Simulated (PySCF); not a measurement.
C5H10O2SSi

```yaml
atoms:
  - { symbol: O, position_ang: [3.2784, -0.7943, -1.4811] }
  - { symbol: C, position_ang: [3.4028, -0.7432, -0.0852] }
  - { symbol: C, position_ang: [2.1538, -0.3493, 0.6474] }
  - { symbol: C, position_ang: [0.9695, -0.1567, 0.0830] }
  - { symbol: Si, position_ang: [-0.5506, 0.3384, 1.0437] }
  - { symbol: O, position_ang: [-1.4198, 1.3549, 0.1094] }
  - { symbol: C, position_ang: [-2.8054, 1.1710, 0.0898] }
  - { symbol: C, position_ang: [-3.1360, -0.3133, 0.0581] }
  - { symbol: S, position_ang: [-2.0756, -1.1731, 1.2682] }
  - { symbol: H, position_ang: [2.9498, 0.0571, -1.7918] }
  - { symbol: H, position_ang: [4.2135, -0.0555, 0.2095] }
  - { symbol: H, position_ang: [3.7004, -1.7509, 0.2241] }
  - { symbol: H, position_ang: [2.2859, -0.2166, 1.7117] }
  - { symbol: H, position_ang: [0.8763, -0.3241, -0.9849] }
  - { symbol: H, position_ang: [-0.3096, 0.8986, 2.3673] }
  - { symbol: H, position_ang: [-3.2446, 1.6310, 0.9824] }
  - { symbol: H, position_ang: [-3.1990, 1.6729, -0.7992] }
  - { symbol: H, position_ang: [-4.1736, -0.4993, 0.3238] }
  - { symbol: H, position_ang: [-2.9259, -0.7388, -0.9229] }
```

Geometry: GFN2-xTB.

Theory: PySCF, PBE0/pcSseg-1, SCF density, gas phase, non-relativistic.

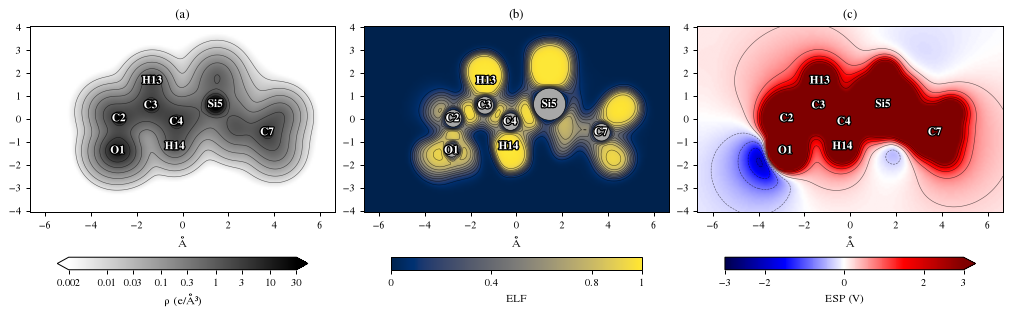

Figure 1. (a) electron density; (b) ELF; (c) molecular electrostatic potential on the plane of atoms O1, C2 and C3. Grey discs cover the atomic cores in the ELF map.

### Describe what can be read from this map.

Atoms in the plane: O, C, Si and H.
C–C (1.33 Å): ρ at the midpoint is about 2.3 e/Å³; the ELF peaks at about 0.90 between the atoms (a multiple bond).
C–O (1.40 Å): the density is about 2.1 e/Å³ at the midpoint, with its minimum of 1.8 e/Å³ about 0.5 Å from C; the ELF peaks at about 0.90 between the atoms (a polar covalent bond).
C–Si (1.87 Å): ρ is about 0.97 e/Å³ halfway; the ELF peaks at about 0.95 between the atoms, as expected for a covalent bond.
The ELF also peaks beside O1, away from the bonds: lone-pair regions.
In this plane, outside the dense part of the molecule, the potential is most negative (−2.0 V) near O1.

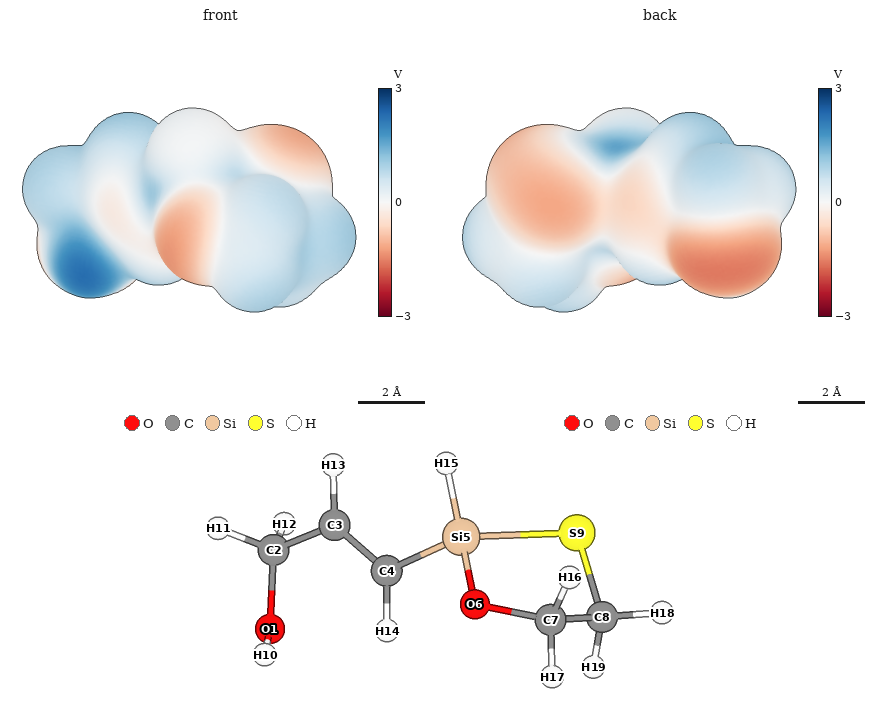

Figure 2. The molecular electrostatic potential painted on the density surface at 0.002 e/bohr³, seen from the front and from behind; the colour scale runs from red (negative) to blue (positive). The bare structure is drawn below in the same view.

### Which sites attract a positive test charge, and which a negative one?

A positive charge is drawn to the negative regions and a negative charge to the positive ones. The most negative region (about −1.5 V) lies over O1, the most positive (about +2.1 V) over H10. O1 is a likely acceptor of a hydrogen bond.

### How polar is the molecule by this calculation?

Its dipole moment is 1.71 D.

Run time: the PBE0/pcSseg-1 NMR shielding run behind this (19 atoms in its input) took 95 s (wall time) on one thread of Arm Neoverse N1, with a peak memory of 1 GiB. The host was shared, so the time is rough.
